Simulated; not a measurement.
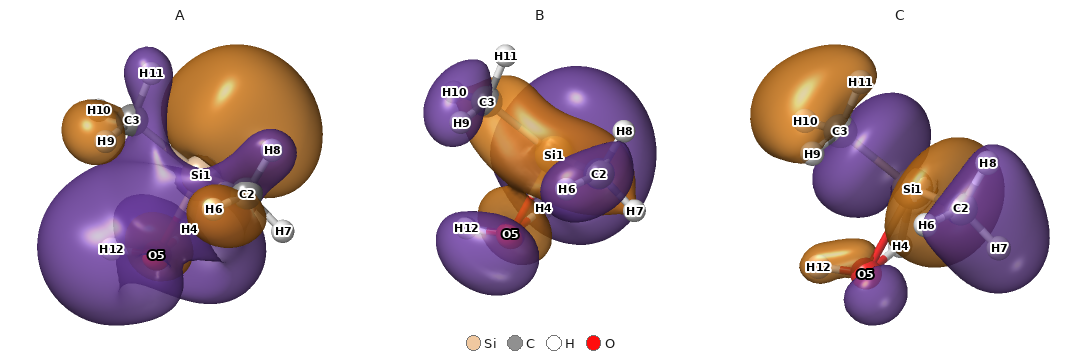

Figure. C₂H₈OSi. Three frontier orbitals at ±0.06 Å⁻³ᐟ² (orange and purple are the two phases), in no order.

A transition-state structure; geometry: PBE0-D4/def2-TZVP.

The calculation used an electronic-structure code, RKS PBE0-D4/def2-TZVPP.

```yaml
atoms:
  - { symbol: Si, position_ang: [-0.6761, 0.3122, 0.2128] }
  - { symbol: C, position_ang: [0.8563, 1.2529, 0.7500] }
  - { symbol: C, position_ang: [-0.2154, -1.5119, 0.3053] }
  - { symbol: H, position_ang: [-1.6669, 0.8441, -1.0010] }
  - { symbol: O, position_ang: [-0.6656, 0.6296, -1.6892] }
  - { symbol: H, position_ang: [1.7352, 0.8912, 0.2057] }
  - { symbol: H, position_ang: [0.7510, 2.3247, 0.5741] }
  - { symbol: H, position_ang: [1.0341, 1.1050, 1.8200] }
  - { symbol: H, position_ang: [0.7199, -1.6997, -0.2355] }
  - { symbol: H, position_ang: [-0.9963, -2.1600, -0.0989] }
  - { symbol: H, position_ang: [-0.0572, -1.8056, 1.3480] }
  - { symbol: H, position_ang: [-0.8190, -0.1823, -2.1914] }
```

Which picture is the HOMO−1, the HOMO and the LUMO?

C is the HOMO−1 (−8.57 eV). By Hirshfeld shares it lies mainly on C3 (about 30 %), C2 (about 25 %) and Si1 (about 25 %). B is the HOMO (−5.51 eV). By Hirshfeld shares it lies mainly on Si1 (about 50 %), O5 (about 20 %), H4 (about 10 %) and C2 (about 5 %). A is the LUMO (−0.57 eV). Its weight (Hirshfeld) is mainly on Si1 (about 45 %), H4 (about 15 %), O5 (about 15 %) and H12 (about 10 %).

What is the HOMO–LUMO gap?

4.94 eV between the orbital energies.

Run time: the PBE0-D4/def2-TZVPP run behind this (12 atoms in its input) took 4.9 s of wall time on 4 threads of Intel Xeon at 2.5 GHz. Command: `dft run in.yaml --threads 4 --pin off --events-out ev --progress --plain --max-ram 9574MiB`. The host was shared with other jobs. The program was a development build.
